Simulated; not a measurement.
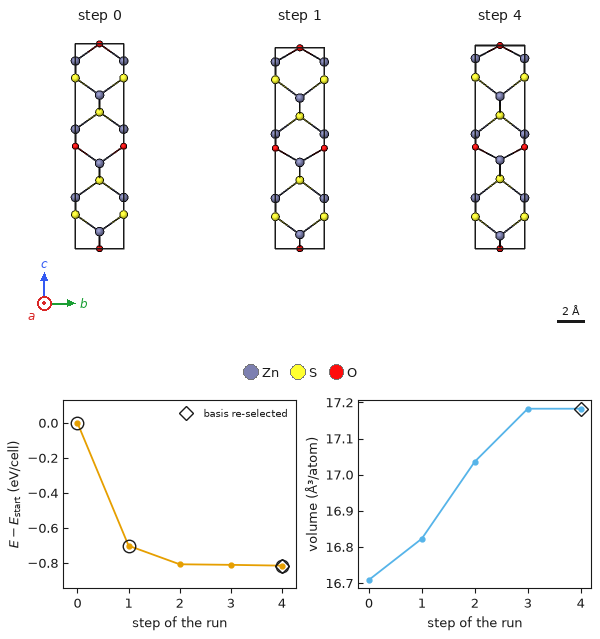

Frames of a relaxation of crystalline Zn3S2O (a generated structure, set up in I-4m2) (coarse preliminary run), marked on the history of the run. Style: ball-and-stick. Shown: the conventional cell (2 times the calculation's cell), along the a axis. Lengths and directions refer to the drawn axes.

Theory: DFT PBE, scalar-relativistic, plane waves, PAW. (plane-wave cutoff 420 eV; k-point mesh 6 × 6 × 6; occupations gaussian; smearing width 0.1 eV; no spin polarisation; cell and atoms relaxed; force threshold 0.04 eV/Å; at most 70 steps)

### What happens along the run?

Over 3 accepted moves (4 points after the start) the energy falls by 0.815 eV per cell of the calculation. The largest force component goes from 2.4 to 0.022 eV/Å. The pressure goes from 5.78 to 0.01 GPa. The SCF was repeated once at an unchanged geometry on a basis and grid sized afresh for the cell, which shifted the energy by 4.6 meV per cell of the calculation at most. The largest moves relative to the cell, 0.30 Å, are those of Zn atoms. Largest moves by element: Zn 0.30 Å, S 0.15 Å. O stays in place. The volume changes by +2.8 %, with a = b 3.615 → 3.681 Å (+1.8 %), c 15.339 → 15.219 Å (−0.8 %). Some distances before and after: O–Zn 2.214 → 2.080 Å, S–Zn 2.214 → 2.325 Å. Bond angles that change, for instance: O–Zn–O 109.5° → 124.5°, Zn–O–Zn 109.5° → 124.5°, Zn–O–Zn 109.5° → 102.5°. The space group stays I-4m2 (No. 119). From step 0 to 1: Zn atoms move most (0.19 Å), volume +0.7 %, energy −0.701 eV per cell of the calculation. From step 1 to 4: Zn atoms move most (0.11 Å), volume +2.1 %, energy −0.114 eV per cell of the calculation.

```
step  E − E(0), meV/atom  largest force component, eV/Å  pressure, GPa  volume, Å³/atom                      note
   0                0.00                         2.3784           5.78           16.709                          
   1             -116.79                         0.9183           2.49           16.823                          
   2             -134.45                         0.1364           0.77           17.036                          
   3             -135.00                         0.0213          -0.05           17.183                          
   4             -135.76                         0.0219           0.01           17.183  same geometry, new basis
```

Cost: the PBE cell relaxation behind this (6 atoms in its input) needed 2 min of wall time on one thread of Intel Xeon at 2.5 GHz (Skylake/Cascade Lake), with a peak memory of 0.4 GiB. Command: `dft run input.yaml --threads 1 --pin off --max-ram 2560MiB --backend cpu --events-out ev --progress --plain --runs-dir out`. The host was shared with other jobs. The program was a development build.
